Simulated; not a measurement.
# Calculations on Tc₁₂Au

### Relaxation

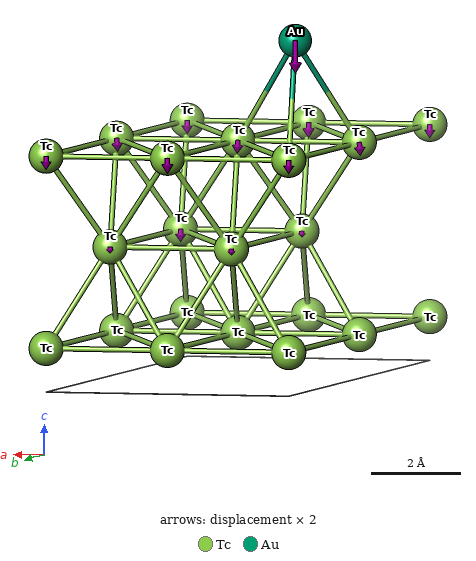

This is a constrained relaxation of a slab of composition Tc12Au. The starting structure is drawn; purple arrows show the displacements, magnified 2 times.

The picture is a ball-and-stick view of the cell of the calculation, outlined in the plane, without the vacuum, seen from a free direction.

It is Au on Tc(0001), set down by a guess. The run was meant to prepare an end point of a later path (adatom hop) calculation, from a guessed geometry; whether the relaxed structure still is that end point isn't judged here. 4 atoms are held fixed.

Level of theory: DFT PBE-D3(BJ), scalar-relativistic, plane waves, PAW. Settings: plane-wave cutoff 600 eV; k-point mesh 4 × 4 × 1; occupations fermi dirac; smearing width 0.05 eV; no spin polarisation; atoms relaxed in a fixed cell; force threshold 0.03 eV/Å; at most 60 steps.

**What happened in the run?**

The atom that moves furthest is the Au atom (0.39 Å along the normal (−c)). By element the largest moves are Au 0.39 Å, Tc 0.19 Å. The lattice vectors keep their values. Among the contacts that change: Au–Tc 2.922 → 2.737 Å, Tc–Tc 2.708 → 2.585 Å, Tc–Tc 2.708 → 2.620 Å, Tc–Tc 2.708 → 2.644 Å. Bond angles that change, for instance: Tc–Au–Tc 56.1° → 60.7°. The energy falls by 0.515 eV per cell of the calculation in 4 geometry steps. The largest force component left free by the constraints goes from 1.5 to 0.0088 eV/Å.

Limits of the set-up: the periodic images lie only 5.5 Å apart, so the values are limited by the cell's size.

### Relaxation

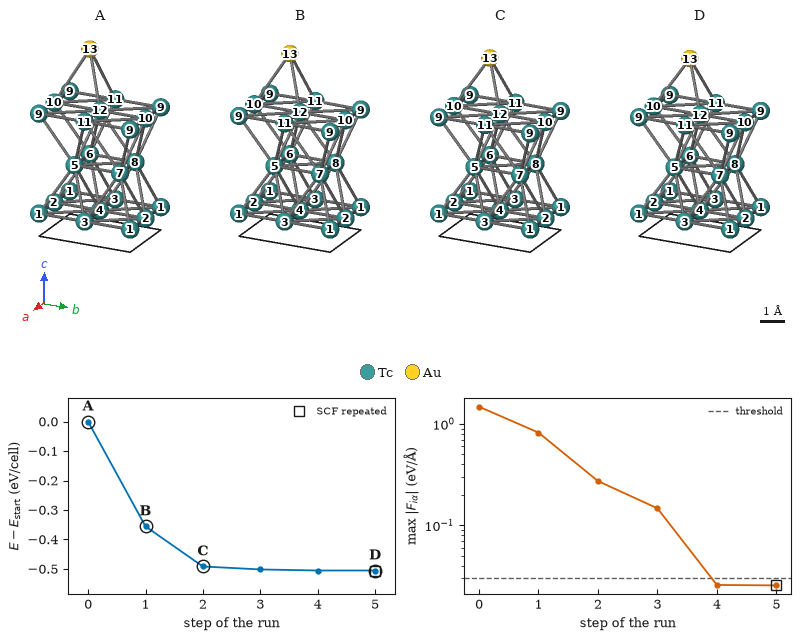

Frames of a constrained relaxation of a slab of composition Tc12Au, marked on the history of the run. The picture is a ball-and-stick view of the cell of the calculation, outlined in the plane, without the vacuum, seen slightly off an axis.

It is Au on Tc(0001), set down by a guess. The run was meant to prepare an end point of a later path (adatom hop) calculation, from a guessed geometry; whether the relaxed structure still is that end point isn't judged here. 4 atoms are held fixed.

Level of theory: DFT PBE-D3(BJ), scalar-relativistic, plane waves, PAW.

Input
```yaml
crystal:
  lattice:
    - [5.48, 0.0, 0.0]
    - [2.74, 4.745819, 0.0]
    - [0.0, 0.0, 15.39496]
  atoms:
    - { symbol: Tc, position: [0.0, 0.0, 0.06495632] }
    - { symbol: Tc, position: [0.5, 0.0, 0.06495632] }
    - { symbol: Tc, position: [-1.0e-08, 0.50000002, 0.06495632] }
    - { symbol: Tc, position: [0.49999999, 0.50000002, 0.06495632] }
    - { symbol: Tc, position: [-0.16666667, 0.33333335, 0.20769654] }
    - { symbol: Tc, position: [0.33333333, 0.33333335, 0.20769654] }
    - { symbol: Tc, position: [-0.16666669, 0.83333337, 0.20769654] }
    - { symbol: Tc, position: [0.33333331, 0.83333337, 0.20769654] }
    - { symbol: Tc, position: [0.0, 0.0, 0.35043677] }
    - { symbol: Tc, position: [0.5, 0.0, 0.35043677] }
    - { symbol: Tc, position: [-1.0e-08, 0.50000002, 0.35043677] }
    - { symbol: Tc, position: [0.49999999, 0.50000002, 0.35043677] }
    - { symbol: Au, position: [0.33333333, 0.33333335, 0.50763107] }
basis:
  ecutwfc: 600.0
kpoints:
  mp_grid: { grid: [4, 4, 1] }
hamiltonian:
  xc: pbe
  dispersion: d3bj
scf:
  occupations: { method: fermi_dirac, width: 0.05 }
  lower_state_search: "off"
relax:
  f_tol: 0.03
  max_steps: 60
  adjacent_minimum: "off"
  constraints: [{ sites: [0, 1, 2, 3] }]
```

Run as
```bash
dft run input.yaml --threads 4 --pin off --max-ram 10240MiB --backend cpu --events-out ev --progress --plain --runs-dir out
```

Question: What happens along the run?

Answer: Over 4 accepted moves (5 points after the start) the energy falls by 0.505 eV per cell of the calculation. The largest force component left free by the constraints goes from 1.5 to 0.026 eV/Å. 1 step only repeated the SCF at the same geometry. The largest move is that of Au13, 0.42 Å along the normal (−c). Largest moves by element: Au 0.42 Å, Tc 0.18 Å. The cell doesn't change. Among the contacts that change: Tc10–Au13 2.891 → 2.711 Å, Tc1–Tc5 2.708 → 2.630 Å, Tc2–Tc6 2.708 → 2.643 Å, Tc10–Tc11 2.740 → 2.682 Å. Among the angles between lasting bonds that change: Tc10–Au13–Tc11 56.6° → 62.1°. From step 0 to 1: Au13 moves most (0.19 Å), energy −0.356 eV per cell of the calculation. From step 1 to 2: Au13 moves most (0.20 Å), energy −0.136 eV per cell of the calculation. From step 2 to 5: Tc6 moves most (0.03 Å), energy −13.6 meV per cell of the calculation.

```
step  E − E(0), meV/atom  largest force component, eV/Å                         note
   0                0.00                         1.4812                             
   1              -27.36                         0.8220                             
   2              -37.82                         0.2733                             
   3              -38.59                         0.1470                             
   4              -38.87                         0.0258                             
   5              -38.87                         0.0255  same geometry, SCF repeated
```

Limits of the set-up: the periodic images lie only 5.5 Å apart, so the values are limited by the cell's size.

### Path

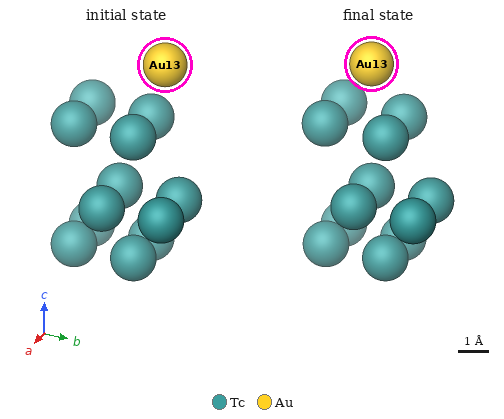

The two relaxed end points of a path for Au on Tc(0001) (13 atoms in the cell). A spheres-only model of the simulation cell, with the vacuum cut short (origin moved), seen slightly off an axis. The moving atom is ringed, with any periodic copies.

The calculation used an electronic-structure code, DFT PBE-D3(BJ), scalar-relativistic, plane waves, PAW.

Input file:
```yaml
crystal:
  lattice:
    - [5.48, 0.0, 0.0]
    - [2.74, 4.745819, 0.0]
    - [0.0, 0.0, 15.39496]
  atoms:
    - { symbol: Tc, position: [0.0, 0.0, 0.0649563] }
    - { symbol: Tc, position: [0.5, 0.0, 0.0649563] }
    - { symbol: Tc, position: [0.0, 0.5, 0.0649563] }
    - { symbol: Tc, position: [0.5, 0.5, 0.0649563] }
    - { symbol: Tc, position: [-0.16667218, 0.33334753, 0.19775743] }
    - { symbol: Tc, position: [0.33314628, 0.33370774, 0.20279281] }
    - { symbol: Tc, position: [-0.16628649, 0.83314551, 0.20279162] }
    - { symbol: Tc, position: [0.33314039, 0.83314461, 0.20279139] }
    - { symbol: Tc, position: [-0.00150361, 0.0029993, 0.34006772] }
    - { symbol: Tc, position: [0.50001456, -3.945e-05, 0.33838534] }
    - { symbol: Tc, position: [-0.00145852, 0.49850194, 0.3400749] }
    - { symbol: Tc, position: [0.50296172, 0.49849541, 0.34007385] }
    - { symbol: Au, position: [0.16661837, 0.66679171, 0.48452021] }
basis:
  ecutwfc: 600.0
kpoints:
  mp_grid: { grid: [4, 4, 1] }
hamiltonian:
  xc: pbe
  dispersion: d3bj
scf:
  occupations: { method: fermi_dirac, width: 0.05 }
  lower_state_search: "off"
neb:
  images: 5
  f_tol: 0.03
  initial_path: idpp
  max_iterations: 26
  optimiser: lbfgs
  constraints: [{ sites: [0, 1, 2, 3] }]
  final_atoms:
    - { symbol: Tc, position: [0.0, 0.0, 0.06495632] }
    - { symbol: Tc, position: [0.49999999, -1.0e-08, 0.06495632] }
    - { symbol: Tc, position: [-2.0e-08, 0.50000001, 0.06495632] }
    - { symbol: Tc, position: [0.49999998, 0.50000001, 0.06495632] }
    - { symbol: Tc, position: [-0.16661212, 0.33322423, 0.20142936] }
    - { symbol: Tc, position: [0.33333332, 0.33333334, 0.20252723] }
    - { symbol: Tc, position: [-0.16661213, 0.83338791, 0.20142936] }
    - { symbol: Tc, position: [0.3332242, 0.83338791, 0.20142936] }
    - { symbol: Tc, position: [0.0, 0.0, 0.34018122] }
    - { symbol: Tc, position: [0.5035368, -0.00707363, 0.33918155] }
    - { symbol: Tc, position: [-0.00707364, 0.50353682, 0.33918155] }
    - { symbol: Tc, position: [0.50353679, 0.50353682, 0.33918155] }
    - { symbol: Au, position: [0.33333332, 0.33333334, 0.48059749] }
  order_check: true
```

Run as
```bash
dft run input.yaml --threads 4 --pin off --max-ram 10240MiB --backend cpu --events-out ev --progress --plain --runs-dir out
```

> Predict the minimum-energy path and its barrier.

The highest point, image 3, lies 0.065 eV above the start and 0.111 eV above the end; the end is at −0.046 eV relative to the start. The Au atom travels furthest, 1.58 Å from end to end, on a straight line. At the highest image its nearest neighbour (Tc) is 2.65 Å away, against 2.74 Å at the start, and the surrounding atoms stand up to 0.08 Å off the mean of their end positions. The band converged in 13 iterations, with a climbing image at the top.

Energies of the converged images:

| image | path (Å) | E (eV) |
| --- | --- | --- |
| 0 | 0.00 | 0.000 |
| 1 | 0.25 | 0.016 |
| 2 | 0.50 | 0.048 |
| 3 | 0.74 | 0.065 |
| 4 | 1.04 | 0.037 |
| 5 | 1.33 | -0.019 |
| 6 | 1.63 | -0.046 |

The geometry at the top of the path:

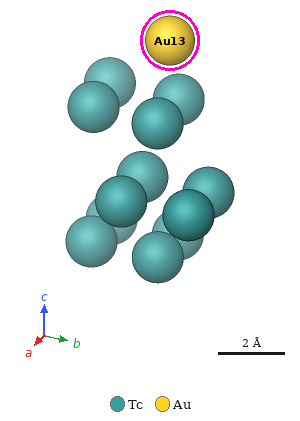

Limits of the set-up: the periodic images lie only 5.5 Å apart, so the values are limited by the cell's size.

The run took 41 min on 4 threads of Arm Neoverse V1, on a shared host, peak memory 5.7 GiB.
